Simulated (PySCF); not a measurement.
# C5H8AlF3N2 (Al(IMe)F3): what the fields show

Input

```
{"job": {"kind": "uv", "xc": "B3LYP", "basis": "def2-SVPD", "ip": false, "nstates": 15}, "charge": 0, "multiplicity": 1}
Al     0.010344    -0.147771    -2.264905
C      0.019370     0.007403    -0.232355
N     -0.220316     1.090473     0.533233
C     -0.483281     2.419889     0.011510
C     -0.185115     0.760549     1.867442
C      0.087784    -0.571915     1.930963
N      0.211358    -1.007757     0.633555
C      0.494327    -2.373217     0.228162
H     -1.539470     2.684669     0.162927
H      0.154516     3.150943     0.526161
H     -0.248662     2.416758    -1.061354
H     -0.343962     1.492005     2.655049
H      0.210323    -1.232759     2.784633
H      0.917729    -2.346205    -0.785032
H      1.222836    -2.816080     0.919282
H     -0.427561    -2.972387     0.230926
F      1.266240    -1.237214    -2.565745
F      0.284187     1.430495    -2.800009
F     -1.493399    -0.754429    -2.689833
```

Command:

```sh
OMP_NUM_THREADS=2 python probes_run.py task.json out
```

Geometry: PBE0-D3(BJ)/def2-SVP.

Level of theory: PySCF, B3LYP/def2-SVPD, SCF density, gas phase.

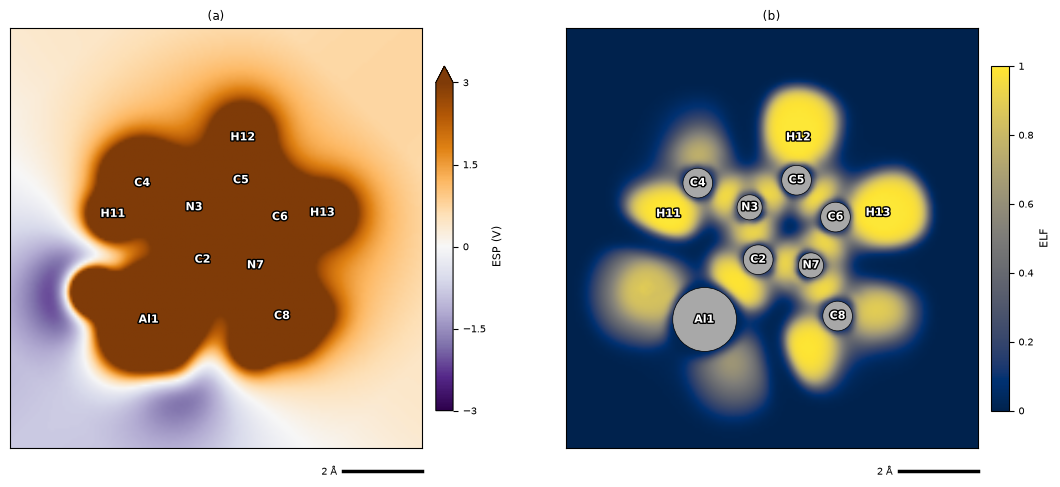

Figure 1. (a) molecular electrostatic potential; (b) ELF on the plane of atoms C2, N3 and C5. Grey discs cover the atomic cores in the ELF map.

Q: Interpret the plot.

A: The plane passes through Al, C, N and H nuclei.
C–N (1.35 Å): the ELF peaks at about 0.90 between the atoms: a covalent bond.
C–C (1.36 Å): the ELF peaks at about 0.95 between the atoms: a covalent bond.
C–Al (2.04 Å): the ELF peaks at about 1 between the atoms, as expected for a polar covalent bond.
C–H (1.09 Å): the ELF climbs to about 1 towards the hydrogen, as it does in any bond to H; a covalent bond by its length.
C–N (1.45 Å): the ELF peaks at about 0.95 between the atoms: a shared electron pair.
The ELF also peaks beside F18, away from the bonds: lone-pair regions.
In this plane, outside the dense part of the molecule, the potential is most negative (−2.1 V) near F18, which lies off the plane.

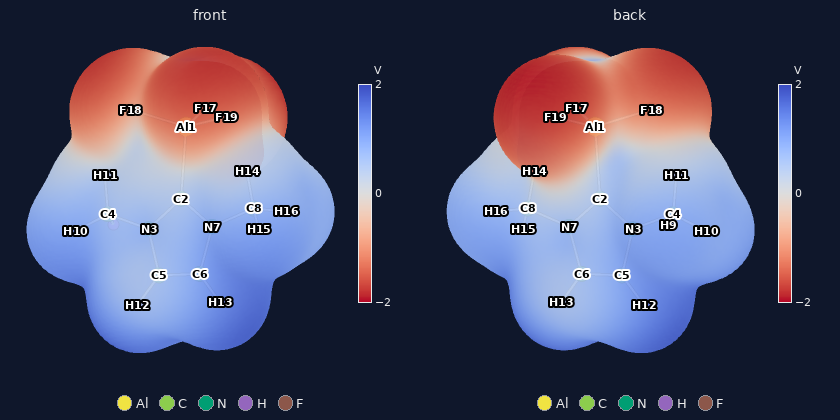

Figure 2. The electrostatic potential painted on the density surface at 0.001 e/bohr³, seen from the front and from behind; the colour scale runs from red (negative) to blue (positive).

Q: Which sites attract a positive test charge, and which a negative one?

A: A positive charge is drawn to the negative regions and a negative charge to the positive ones. The most negative region (about −1.9 V) lies over F19, the most positive (about +1.7 V) over H12 and H13.

Cost: the TDDFT B3LYP/def2-SVPD run behind this (19 atoms in its input) took 64 s of wall time on 2 threads of Intel Xeon 6975P-C, with a peak memory of 1.9 GiB. The host was shared, so the time is rough.
